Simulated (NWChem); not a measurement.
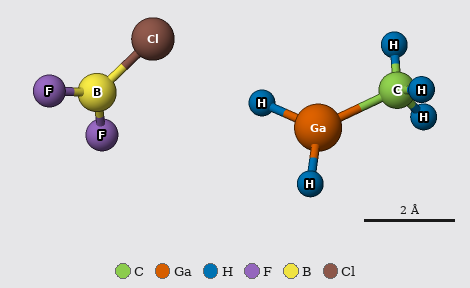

**Figure 1.** The input geometry (ball-and-stick view, seen on its broad side). Sticks mark near contacts. Bond lengths as drawn: B–Cl 1.74 Å, B–F 1.31 Å, C–Ga 1.97 Å, C–H 1.09 to 1.10 Å and Ga–H 1.57 Å.

**Single-point calculation of CH5BClF2Ga**

The run: single-point calculation of CH5BClF2Ga. Method and program: B3LYP/pcseg-1, RKS, dispersion D2 (NWChem 7.3.0).

**Log**
```
============================== echo of input deck ==============================
echo
START nw
TITLE "CH5BClF2Ga energy"
memory stack 880 mb heap 220 mb global 1100 mb

GEOMETRY noautosym nocenter noautoz
C    -0.632400   -0.455990   -0.459400
Ga    0.757000    0.507010    0.544700
H    -1.177800    0.260310   -1.083600
H    -0.216500   -1.220990   -1.115900
H    -1.362100   -0.913690    0.211700
H     0.374300    1.328310    1.832400
H     2.257500    0.495010    0.070100
F     5.293020    1.501000    1.915050
B     5.431070    0.313250    2.451220
F     6.258570    0.162020    3.455800
Cl    4.529350   -1.042350    1.838230
END

BASIS spherical bse
* library pcseg-1
END

DFT
xc b3lyp
disp vdw 2
grid fine
convergence energy 1e-08
iterations 100
mulliken
print low
END

TASK dft
================================================================================

             Northwest Computational Chemistry Package (NWChem) 7.3.0
             --------------------------------------------------------

           Job information
           ---------------

    nwchem branch   = 7.3.0
    use scalapack   = T
    input           = nw.nw
    prefix          = nw.
    data base       = ./nw.db
    status          = startup
    nproc           =        1

           Memory information
           ------------------

    heap     =     28835836 doubles =      220.0 Mbytes
    stack    =    115343361 doubles =      880.0 Mbytes
    global   =    144179200 doubles =     1100.0 Mbytes (distinct from heap & stack)
    total    =    288358397 doubles =     2200.0 Mbytes
    verify   = yes
    hardfail = no

           Directory information
           ---------------------

  0 permanent = .
  0 scratch   = .

                                NWChem Input Module
                                -------------------

                                 CH5BClF2Ga energy
                                 -----------------

 Scaling coordinates for geometry "geometry" by  1.889725989
 (inverse scale =  0.529177249)

                             Geometry "geometry" -> ""
                             -------------------------

 Output coordinates in angstroms (scale by  1.889725989 to convert to a.u.)

  No.       Tag          Charge          X              Y              Z
 ---- ---------------- ---------- -------------- -------------- --------------
    1 C                    6.0000    -0.63240000    -0.45599000    -0.45940000
    2 Ga                  31.0000     0.75700000     0.50701000     0.54470000
    3 H                    1.0000    -1.17780000     0.26031000    -1.08360000
    4 H                    1.0000    -0.21650000    -1.22099000    -1.11590000
    5 H                    1.0000    -1.36210000    -0.91369000     0.21170000
    6 H                    1.0000     0.37430000     1.32831000     1.83240000
    7 H                    1.0000     2.25750000     0.49501000     0.07010000
    8 F                    9.0000     5.29302000     1.50100000     1.91505000
    9 B                    5.0000     5.43107000     0.31325000     2.45122000
   10 F                    9.0000     6.25857000     0.16202000     3.45580000
   11 Cl                  17.0000     4.52935000    -1.04235000     1.83823000

      Atomic Mass
      -----------

      C                 12.000000
      Ga                68.925700
      H                  1.007825
      F                 18.998400
      B                 11.009310
      Cl                34.968850

 Effective nuclear repulsion energy (a.u.)     419.3139416182

            Nuclear Dipole moment (a.u.)
            ----------------------------
        X                 Y               Z
 ---------------- ---------------- ----------------
   430.2275096489    22.1925640647   200.0986629719

            XYZ format geometry
            -------------------
    11
 geometry
 C                    -0.63240000    -0.45599000    -0.45940000
 Ga                    0.75700000     0.50701000     0.54470000
 H                    -1.17780000     0.26031000    -1.08360000
 H                    -0.21650000    -1.22099000    -1.11590000
 H                    -1.36210000    -0.91369000     0.21170000
 H                     0.37430000     1.32831000     1.83240000
 H                     2.25750000     0.49501000     0.07010000
 F                     5.29302000     1.50100000     1.91505000
 B                     5.43107000     0.31325000     2.45122000
 F                     6.25857000     0.16202000     3.45580000
 Cl                    4.52935000    -1.04235000     1.83823000

 ==============================================================================
                                internuclear distances
 ------------------------------------------------------------------------------
       center one      |      center two      | atomic units |  angstroms
 ------------------------------------------------------------------------------
    2 Ga               |   1 C                |     3.71562  |     1.96622
    3 H                |   1 C                |     2.07024  |     1.09552
    4 H                |   1 C                |     2.06075  |     1.09050
    5 H                |   1 C                |     2.06346  |     1.09194
    6 H                |   2 Ga               |     2.97544  |     1.57454
    7 H                |   2 Ga               |     2.97408  |     1.57381
    9 B                |   8 F                |     2.47640  |     1.31045
   10 F                |   9 B                |     2.47605  |     1.31027
   11 Cl               |   9 B                |     3.28753  |     1.73969
 ------------------------------------------------------------------------------
                         number of included internuclear distances:          9
 ==============================================================================

 ==============================================================================
                                 internuclear angles
 ------------------------------------------------------------------------------
        center 1       |       center 2       |       center 3       |  degrees
 ------------------------------------------------------------------------------
    2 Ga               |   1 C                |   3 H                |   108.82
    2 Ga               |   1 C                |   4 H                |   112.43
    2 Ga               |   1 C                |   5 H                |   111.32
    3 H                |   1 C                |   4 H                |   107.79
    3 H                |   1 C                |   5 H                |   106.95
    4 H                |   1 C                |   5 H                |   109.32
    1 C                |   2 Ga               |   6 H                |   120.09
    1 C                |   2 Ga               |   7 H                |   121.06
    6 H                |   2 Ga               |   7 H                |   118.84
    8 F                |   9 B                |  10 F                |   119.00
    8 F                |   9 B                |  11 Cl               |   120.50
   10 F                |   9 B                |  11 Cl               |   120.50
 ------------------------------------------------------------------------------
                            number of included internuclear angles:         12
 ==============================================================================

 Summary of "ao basis" -> "" (spherical)
 ------------------------------------------------------------------------------
       Tag                 Description            Shells   Functions and Types
 ---------------- ------------------------------  ------  ---------------------
 *                          pcseg-1                   on all atoms

                                 NWChem DFT Module
                                 -----------------

                                 CH5BClF2Ga energy

                      Basis "ao basis" -> "ao basis" (spherical)
                      -----
  [basis functions not shown]

 Summary of "ao basis" -> "ao basis" (spherical)
 ------------------------------------------------------------------------------
       Tag                 Description            Shells   Functions and Types
 ---------------- ------------------------------  ------  ---------------------
 C                          pcseg-1                  6       14   3s2p1d
 Ga                         pcseg-1                 11       27   5s4p2d
 H                          pcseg-1                  3        5   2s1p
 F                          pcseg-1                  6       14   3s2p1d
 B                          pcseg-1                  6       14   3s2p1d
 Cl                         pcseg-1                  8       18   4s3p1d

  Caching 1-el integrals
   Time after variat. SCF:      1.0

     ---------------------------------------------
      Total Density - Mulliken Population Analysis
     ---------------------------------------------

    Atom       Charge   Shell Charges
 -----------   ------   -------------------------------------------------------
    1 C    6     6.90   2.00  0.80  0.52  2.20  1.38  0.01
    2 Ga  31    30.35   2.00  2.00  2.00  0.81  0.40  6.00  5.98  0.68  0.40 10.02  0.06
    3 H    1     0.81   0.68  0.11  0.02
    4 H    1     0.82   0.69  0.11  0.02
    5 H    1     0.81   0.68  0.11  0.02
    6 H    1     1.16   0.73  0.42  0.00
    7 H    1     1.16   0.73  0.42  0.00
    8 F    9     9.43   2.00  0.97  0.93  3.59  1.94  0.01
    9 B    5     3.78   2.00  0.55  0.11  0.91  0.08  0.13
   10 F    9     9.43   2.00  0.97  0.93  3.59  1.94  0.01
   11 Cl  17    17.35   2.00  2.00  1.21  0.72  5.99  3.90  1.52  0.02
   Time prior to 1st pass:      1.0

           Memory utilization after 1st SCF pass:
           Heap Space remaining (MW):        0.00                1978
          Stack Space remaining (MW):      115.34           115342412

   convergence    iter        energy       DeltaE   RMS-Dens  Diis-err    time
 ---------------- ----- ----------------- --------- --------- ---------  ------
 d= 0,ls=0.0,diis     1  -2650.5268300129 -3.07D+03  9.96D-03  1.00D+00     3.9
 d= 0,ls=0.0,diis     2  -2650.5084509687  1.84D-02  4.76D-03  1.46D+00     6.4
 d= 0,ls=0.0,diis     3  -2650.6394748731 -1.31D-01  8.59D-04  3.89D-02     9.1
 d= 0,ls=0.0,diis     4  -2650.6419926834 -2.52D-03  4.09D-04  4.68D-03    11.8
 d= 0,ls=0.0,diis     5  -2650.6424774371 -4.85D-04  1.14D-04  2.34D-04    14.5
  Resetting Diis
 d= 0,ls=0.0,diis     6  -2650.6425111089 -3.37D-05  2.09D-05  7.98D-06    17.2
 d= 0,ls=0.0,diis     7  -2650.6425120409 -9.32D-07  1.18D-05  1.01D-06    19.9
 d= 0,ls=0.0,diis     8  -2650.6425119276  1.13D-07  6.92D-06  1.85D-06    22.6
 d= 0,ls=0.0,diis     9  -2650.6425121815 -2.54D-07  4.19D-07  6.10D-09    25.3
 d= 0,ls=0.0,diis    10  -2650.6425121822 -6.75D-10  1.11D-07  5.43D-10    28.0

         Total DFT energy =    -2650.642512182161
      One electron energy =    -4521.180001037569
           Coulomb energy =     1586.940195025637
    Exchange-Corr. energy =     -135.710835524624
 Nuclear repulsion energy =      419.313941618192

    Dispersion correction =       -0.005812263796

 Numeric. integr. density =       82.000028827407

     Total iterative time =     27.0s

     ---------------------------------------------
      Total Density - Mulliken Population Analysis
     ---------------------------------------------

    Atom       Charge   Shell Charges
 -----------   ------   -------------------------------------------------------
    1 C    6     6.48   1.99  0.72  0.47  2.15  1.13  0.02
    2 Ga  31    30.65   2.00  2.00  2.00  0.93  0.27  6.00  5.98  0.91  0.46  9.98  0.12
    3 H    1     0.89   0.76  0.11  0.02
    4 H    1     0.89   0.76  0.11  0.02
    5 H    1     0.89   0.76  0.11  0.02
    6 H    1     1.11   0.74  0.36  0.01
    7 H    1     1.10   0.74  0.35  0.01
    8 F    9     9.20   2.00  0.95  0.93  3.46  1.85  0.01
    9 B    5     4.38   1.99  0.60  0.01  1.46  0.16  0.17
   10 F    9     9.20   2.00  0.95  0.93  3.46  1.85  0.01
   11 Cl  17    17.21   2.00  1.99  1.26  0.68  5.99  3.86  1.40  0.03

     -------------------------------------------
      Total Density - Lowdin Population Analysis
     -------------------------------------------

    Atom       Charge   Shell Charges
 -----------   ------   -------------------------------------------------------
    1 C    6     6.34   1.98  0.54  0.39  1.96  1.43  0.05
    2 Ga  31    30.74   2.00  1.99  1.92  0.68  0.37  5.99  5.82  1.06  0.65  9.87  0.39
    3 H    1     0.91   0.64  0.22  0.05
    4 H    1     0.92   0.65  0.22  0.05
    5 H    1     0.92   0.65  0.22  0.05
    6 H    1     1.09   0.64  0.44  0.02
    7 H    1     1.09   0.64  0.43  0.02
    8 F    9     9.04   1.99  0.91  0.80  3.32  2.00  0.01
    9 B    5     4.97   1.97  0.44  0.24  1.36  0.59  0.36
   10 F    9     9.04   1.99  0.91  0.80  3.32  2.00  0.01
   11 Cl  17    16.94   2.00  1.95  1.04  0.73  5.92  3.58  1.69  0.03

 Task  times  cpu:       28.0s     wall:       28.0s
 Total times  cpu:       28.0s     wall:       28.0s
```

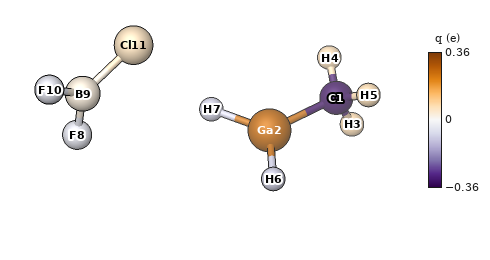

**Figure 2.** Löwdin charges, as the colour of each atom (ball-and-stick view, seen at a tilt; atoms are numbered from 1 in the order of the input). By element: C −0.34, Ga +0.26, H −0.09 to +0.09, F −0.04, B +0.03 and Cl +0.06 e.

This output came from the following input.

**Input file**
```
echo
START nw
TITLE "CH5BClF2Ga energy"
memory stack 880 mb heap 220 mb global 1100 mb

GEOMETRY noautosym nocenter noautoz
C    -0.632400   -0.455990   -0.459400
Ga    0.757000    0.507010    0.544700
H    -1.177800    0.260310   -1.083600
H    -0.216500   -1.220990   -1.115900
H    -1.362100   -0.913690    0.211700
H     0.374300    1.328310    1.832400
H     2.257500    0.495010    0.070100
F     5.293020    1.501000    1.915050
B     5.431070    0.313250    2.451220
F     6.258570    0.162020    3.455800
Cl    4.529350   -1.042350    1.838230
END

BASIS spherical bse
* library pcseg-1
END

DFT
xc b3lyp
disp vdw 2
grid fine
convergence energy 1e-08
iterations 100
mulliken
print low
END

TASK dft
```

Launch command:
```bash
nwchem nw.nw > nw.out
```

**Results in brief**

```json
{"quantity": "outcome", "value": "converged"}
{"quantity": "total energy", "value": "−2650.642512 hartree"}
{"quantity": "dispersion energy", "value": "−0.005812 hartree"}
{"quantity": "hardware", "value": "1 thread of AMD EPYC (Zen 4), 16 GiB of memory available, shared host"}
{"quantity": "wall time", "value": "29 s"}
{"quantity": "peak memory", "value": "0.12 GiB"}
```
